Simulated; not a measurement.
# Metal on semiconductor: SiC/GaN/TiC, part 4 of 4

Is SiC/GaN/TiC a contact for electrons or for holes? The semiconductor is SiC zinc blende(111), undoped, with its far face capped by hydrogen, and the metal is TiC rock salt(111), with GaN wurtzite(0001) between them (whole bilayers). After relaxation the nearest pair at the metal is Ti–Ga at 2.92 Å, at a slant. The common net has a side of 3.097 Å, which strains the semiconductor by +0.0 %, the layer between by -3.8 % and the metal by +1.1 %, against typed lattice constants near PBE's. The first steps treat the bulk crystals alone.

PBE DFT, plane waves, PAW files (the session's first sound run).

So far, channels of the lower lead: step 5 (the contact's transmission, atomic planes in the barrier 8 …) 0.00926.

### Step 6. T(E) from the semiconductor into the metal, atomic planes in the barrier 12, gap between the electrodes 18.31 Å

Level of this step: PBE DFT, plane waves, PAW files; ballistic transmission by layer matching between semi-infinite leads.

System of this step: SiC/GaN/TiC. The cell holds 53 atoms: 20 C, 10 Si, 6 N, 6 Ga, 10 Ti and 1 H. Cell: a = 3.097 Å, b = 3.097 Å, c = 94.246 Å, α = 90.0°, β = 90.0°, γ = 120.0°. Regions: left electrode, 20 atoms (10 C and 10 Si); barrier, 12 atoms (6 N and 6 Ga); right electrode, 20 atoms (10 Ti and 10 C). Vacuum lies along c.

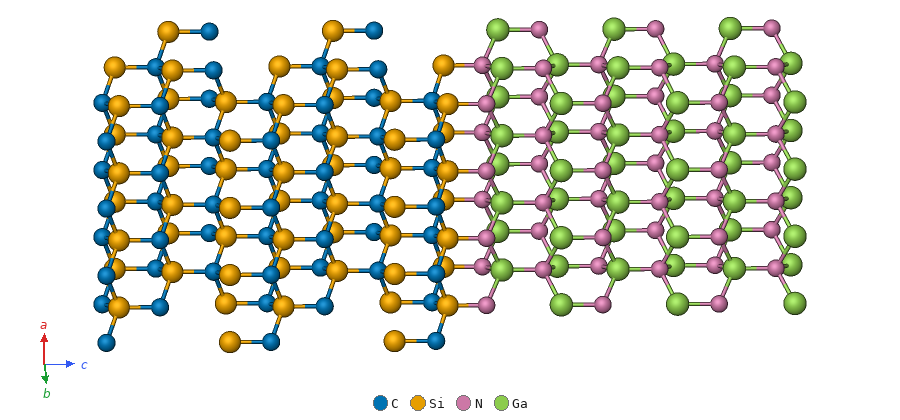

The cell of this step (carbon blue, silicon orange, nitrogen pink, gallium green, titanium grey, hydrogen purple). Drawn is a stretch of 32 Å of the 66 Å that the atoms span along c, seen along the normal of the ac plane, with neighbouring cells across it.

A thicker layer between them.

input.yaml

```yaml
crystal:
  lattice:
    - [3.097, 0.0, 0.0]
    - [-1.5485, 2.6820806755, 0.0]
    - [0.0, 0.0, 94.2456694888]
  atoms:
    - { symbol: C, position: [0.66666667, 0.33333333, 0.1602195632] }
    - { symbol: Si, position: [0.0, 0.0, 0.1669266017] }
    - { symbol: C, position: [0.0, 0.0, 0.1870502117] }
    - { symbol: Si, position: [0.33333333, 0.66666667, 0.1937572502] }
    - { symbol: C, position: [0.33333333, 0.66666667, 0.2138808602] }
    - { symbol: Si, position: [0.66666667, 0.33333333, 0.2205878987] }
    - { symbol: C, position: [0.66666667, 0.33333333, 0.2407115087] }
    - { symbol: Si, position: [0.0, 0.0, 0.2474185472] }
    - { symbol: C, position: [0.0, 0.0, 0.2675421572] }
    - { symbol: Si, position: [0.33333333, 0.66666667, 0.2742491957] }
    - { symbol: C, position: [0.33333333, 0.66666667, 0.2943728057] }
    - { symbol: Si, position: [0.66666667, 0.33333333, 0.3010798442] }
    - { symbol: C, position: [0.66666667, 0.33333333, 0.3212034542] }
    - { symbol: Si, position: [0.0, 0.0, 0.3279104927] }
    - { symbol: C, position: [0.0, 0.0, 0.3480341027] }
    - { symbol: Si, position: [0.33333333, 0.66666667, 0.3547411412] }
    - { symbol: C, position: [0.33333333, 0.66666667, 0.3748647512] }
    - { symbol: Si, position: [0.66666667, 0.33333333, 0.3815717897] }
    - { symbol: C, position: [0.66666667, 0.33333333, 0.401870808] }
    - { symbol: Si, position: [0.0, 0.0, 0.40813632] }
    - { symbol: "N", position: [0.0, 0.0, 0.4271553413] }
    - { symbol: Ga, position: [0.33333333, 0.66666667, 0.4353506376] }
    - { symbol: "N", position: [0.33333333, 0.66666667, 0.4555974894] }
    - { symbol: Ga, position: [0.0, 0.0, 0.4637312503] }
    - { symbol: "N", position: [0.0, 0.0, 0.4840183742] }
    - { symbol: Ga, position: [0.33333333, 0.66666667, 0.4921335727] }
    - { symbol: "N", position: [0.33333333, 0.66666667, 0.5124327109] }
    - { symbol: Ga, position: [0.0, 0.0, 0.5205664719] }
    - { symbol: "N", position: [0.0, 0.0, 0.5408535957] }
    - { symbol: Ga, position: [0.33333333, 0.66666667, 0.5489687942] }
    - { symbol: "N", position: [0.33333333, 0.66666667, 0.5692679325] }
    - { symbol: Ga, position: [0.0, 0.0, 0.5779233226] }
    - { symbol: Ti, position: [0.33333333, 0.66666667, 0.6024379152] }
    - { symbol: C, position: [0.66666667, 0.33333333, 0.6137516035] }
    - { symbol: Ti, position: [0.0, 0.0, 0.6272314341] }
    - { symbol: C, position: [0.33333333, 0.66666667, 0.6404208827] }
    - { symbol: Ti, position: [0.66666667, 0.33333333, 0.6536103313] }
    - { symbol: C, position: [0.0, 0.0, 0.6667997799] }
    - { symbol: Ti, position: [0.33333333, 0.66666667, 0.6799892286] }
    - { symbol: C, position: [0.66666667, 0.33333333, 0.6931786772] }
    - { symbol: Ti, position: [0.0, 0.0, 0.7063681258] }
    - { symbol: C, position: [0.33333333, 0.66666667, 0.7195575744] }
    - { symbol: Ti, position: [0.66666667, 0.33333333, 0.732747023] }
    - { symbol: C, position: [0.0, 0.0, 0.7459364716] }
    - { symbol: Ti, position: [0.33333333, 0.66666667, 0.7591259203] }
    - { symbol: C, position: [0.66666667, 0.33333333, 0.7723153689] }
    - { symbol: Ti, position: [0.0, 0.0, 0.7855048175] }
    - { symbol: C, position: [0.33333333, 0.66666667, 0.7986942661] }
    - { symbol: Ti, position: [0.66666667, 0.33333333, 0.8118837147] }
    - { symbol: C, position: [0.0, 0.0, 0.8250731634] }
    - { symbol: Ti, position: [0.33333333, 0.66666667, 0.838262612] }
    - { symbol: C, position: [0.66666667, 0.33333333, 0.8514520606] }
    - { symbol: H, position: [0.66666667, 0.33333333, 0.1485479394] }
kpoints:
  mp_grid: { grid: [12, 12, 1] }
scf:
  occupations: { method: fermi_dirac, width: 0.1 }
  max_iter: 150
hamiltonian:
  xc: pbe
efield:
  axis: 3
  dipole_correction: true
output:
  transmission:
    kmesh: [18, 18]
    e_range: [-2.5, 2.5]
    de: 0.05
    leads: [[8, 10], [42, 44]]
  dos: { projected: true, e_range: [-6, 5], de: 0.05 }
  write_potential: true
  write_density: true
  volumetric_format: npy
```

The run is started by

```
dft run input.yaml --threads 4 --pin off --max-ram 12288MiB --backend cpu --events-out ev --progress --plain --runs-dir out
```

Numbers of over 12 decimals in the logs are rounded to 6 here.

Output:

```text
[...]
Crystal: 53 atoms, lattice volume = 782.843 Å³
Basis set: ecut = 420 eV, 15231 PW (Γ)
Bands: 228, of which v1, the nominal top of the filled ones, is band 175 counted from 1 (174 counted from 0)
Symmetry: 6 space group operations
[...]
k-points: 19 of 144 (time reversal used)
[...]
SCF iter   1: F=—  HF=-61413.330424 eV  |F-HF|=—  |Δ(HF+E_count)|=         —  Δρ=1.04e-2  dr2=2.66e2  ethr=1.77e-3  p=-0.121 e·Å  D=-2.79e-2 V/Å  ΔV_dip=2.63 eV  dr2_dipole=3.52e2  V_vac-E_F(+/−)=6.60/3.97 eV  ⟨swp⟩=7.5  Hψ=21397  notcnv=0  defer=224
[...]
SCF iter  18: F=-61412.588455 eV  HF=-61412.588455 eV  |F-HF|=4.03e-8  |Δ(HF+E_count)|=   1.12e-8  Δρ=8.16e-7  dr2=3.81e-8  ethr=2.87e-11  p=-0.176 e·Å  D=-4.07e-2 V/Å  ΔV_dip=3.84 eV  dr2_dipole=2.66e-9  V_vac-E_F(+/−)=6.70/2.87 eV  ⟨swp⟩=16.6  Hψ=20815  notcnv=0
SCF 1 converged in 18 iterations: F = -61412.588455 eV  dr2 = 3.81e-8
[...]
transmission: 265 of 2627 steps passed
transmission: 529 of 2627 steps passed
[...]
transmission: 2627 of 2627 steps passed
[...]
SCF converged after 18 iterations
Free energy (F): -61412.588455 eV
[...]
Internal energy: -61412.341121 eV  (E = F + TS)
E sigma→0 (E₀):  -61412.464788 eV
Entropy (-TS):   -0.247334 eV (-4.667 meV/atom)
Fermi energy:    7.411406 eV
Dipole field:    D = -0.040669 V/Å  (p = -0.175943 e·Å, saw-weighted, corrected)
Work function:   Φ+ = 6.7007 eV   Φ− = 2.8678 eV
[...]
--- Band table (eV; the first three rows and the last of 19) ---
  k-point 0: bands = [... 171 lower, 7.7530, 7.7530, 8.0081, 8.0081, 8.0792, 8.3251, 8.3251, 8.4465, ... 49 higher]
  k-point 1: bands = [... 171 lower, 7.4880, 7.4962, 7.8523, 7.8627, 7.8834, 8.0595, 8.1442, 8.2478, ... 49 higher]
  k-point 2: bands = [... 171 lower, 6.9655, 7.0415, 7.3949, 7.6249, 7.6910, 8.0339, 8.2231, 8.4038, ... 49 higher]
  k-point 18: bands = [... 171 lower, 5.4010, 6.0490, 6.6761, 7.1946, 7.5476, 9.0472, 9.3340, 9.3780, ... 49 higher]
--- Transmission ---
  basis      : 73 plane waves across, 71 finite elements along
  points     : 37, standing for a mesh of 18 x 18
[...]
channels       : 9.259259e-3 a spin
[...]
slowest decay  : 0.0932 /Å at (0.4444, 0.0000)
[...]
channels       : 4.351852e-1 a spin
[...]
slowest decay  : 0.0649 /Å at (0.5000, 0.0000)
  junction   : crystal 0 to crystal 1, 26.48 to 68.97 Å
    transmission   : 0.000000e0 a spin
[...]
```

The job ended after 9.5 min (4 threads of Arm Neoverse V1, shared host; peak memory 5.9 GiB; 37 min of CPU time).

This step gave:

* free energy: -61412.5885 eV
* Fermi energy: 7.411 eV
* potential step in the lower lead: 48.3 meV
* potential step in the upper lead: 22.3 meV
* work function, upper face: 6.701 eV
* work function, lower face: 2.868 eV
* dipole moment: -0.1759 e·Å
* dipole field: -0.04067 V/Å

One spin. The transmission, zone mean by energy, zero at the Fermi level:

```
energy (eV)  transmission, zone mean
     -2.450                   0.0127
     -2.400                   4.8e-4
     -2.200                   4.0e-4
     -2.000                   1.3e-4
     -1.800                   1.9e-5
     -1.600                   4.1e-5
     -1.400                   8.2e-6
     -1.200                        0
     -1.000                        0
     -0.800                        0
     -0.600                        0
     -0.400                        0
     -0.200                        0
      0.000                        0
      0.200                   6.8e-7
      0.400                   2.9e-6
      0.600                   1.2e-5
      0.800                   3.7e-5
      1.000                   1.9e-4
      1.200                  0.00185
      1.400                   0.0132
      1.600                  0.00341
      1.800                  0.00375
      2.000                  0.00768
      2.050                   0.0173
      2.200                  0.00813
      2.350                   0.0303
      2.400                   0.0216
      2.450                   0.0613
```

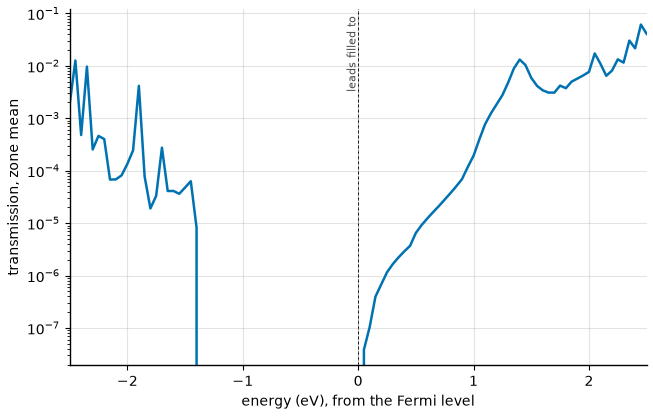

Transmission, zone mean against energy.

One spin. Table of open channels, zone mean by energy, zero at the Fermi level:

```
energy (eV)  lower lead  upper lead
    -2.5000        1.17        1.73
    -2.2500       0.787        2.14
    -2.0000       0.583        1.90
    -1.7500       0.306        1.73
    -1.5000       0.157        1.43
    -1.2500           0        1.22
    -1.0000           0       0.981
    -0.7500           0       0.796
    -0.5000           0       0.630
    -0.2500           0       0.352
     0.0000     0.00926       0.435
     0.2500      0.0648       0.407
     0.5000       0.120       0.630
     0.7500       0.176       0.864
     1.0000       0.213       0.910
     1.2500       0.306        1.08
     1.5000       0.361        1.23
     1.7500       0.472        1.30
     2.0000       0.602        1.38
     2.2500       0.639        1.60
     2.5000       0.806        1.78
```

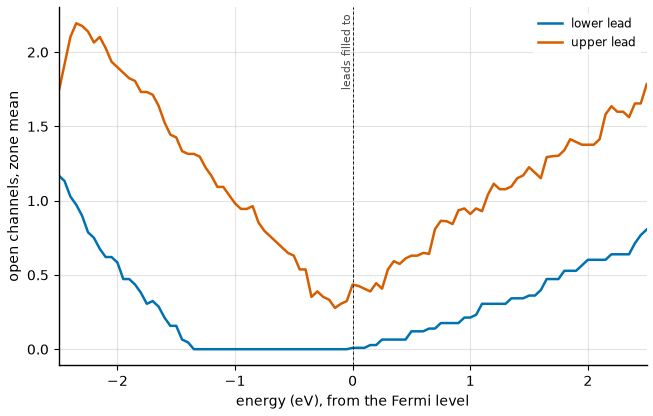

Open channels, zone mean, plotted against energy.

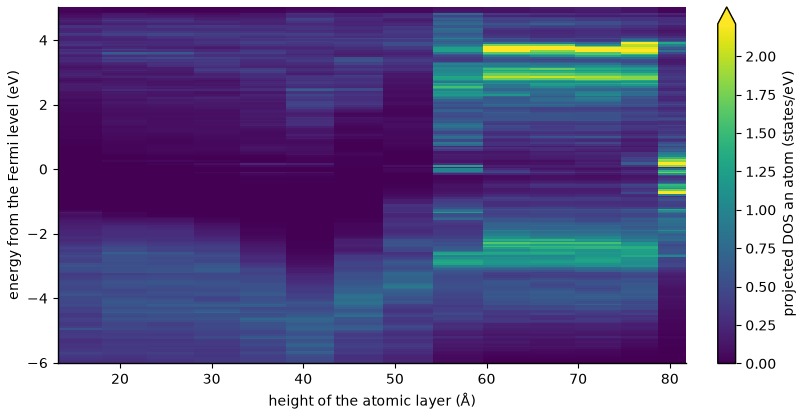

Projected DOS an atom over height of the atomic layer and energy from the Fermi level. Layers: H C Si C Si C Si C Si C Si C Si C Si C Si C Si C Si N Ga N Ga N Ga N Ga N Ga N Ga Ti C Ti C Ti C Ti C Ti C Ti C Ti C Ti C Ti C Ti C; projections on atoms miss part of the total, and the computed bands can run out at the top of the range; a column is the mean of 4 neighbouring layers, the last of those left over.

The semiconductor's channels close between -1.40 and +0.00 eV. In the worse lead the potential repeats within 48 meV, which the program flags as too much for a lead, so a field runs through the lead, as a polar stacking gives, or the lead is short.

### Step 7. Summary of results

```json
{
  "valence edge of the semiconductor lead against the Fermi level, 8 planes": "-1.40 eV",
  "conduction edge of the semiconductor lead against the Fermi level, 8 planes": "+0.00 eV",
  "valence edge of the semiconductor lead against the Fermi level, 12 planes": "-1.40 eV",
  "conduction edge of the semiconductor lead against the Fermi level, 12 planes": "+0.00 eV"
}
```

**Reading.** The metal's Fermi level lies at the conduction edge of the semiconductor (edges at -1.40 and +0.00 eV), so no Schottky barrier is left for electrons in the semiconductor, and the layer between limits the current. The edges are read from the typed mesh and energy grid, to 0.05 eV at best; the semiconductor's potential still steps by 49 meV a period, so they depend on where the lead is cut. Adding 4 atomic planes to the layer under the metal moves the conduction edge by +0.00 eV, about one grid step or less. The semiconductor is undoped and only a few nanometres thick, with its far face capped by hydrogen. A semilocal functional narrows gaps, and the two barriers add up to the gap, so their sum is too small. No spin-orbit coupling, phonons, disorder or image charges enter; the interfaces are ordered, one cell wide and lattice-matched by strain. Semilocal gaps are too small, which can bring a band edge of the barrier nearer to the Fermi level than it is.

[Logs are printed without paths, hosts, clocks, repeated set-up lines and the standing remarks that a program may print on its own settings, such as how far it seeks lower states.]

[Hosts, paths, dates, database ids (printed as entryN), source tags and the programs' standing remarks are cut or masked in the printed files.]
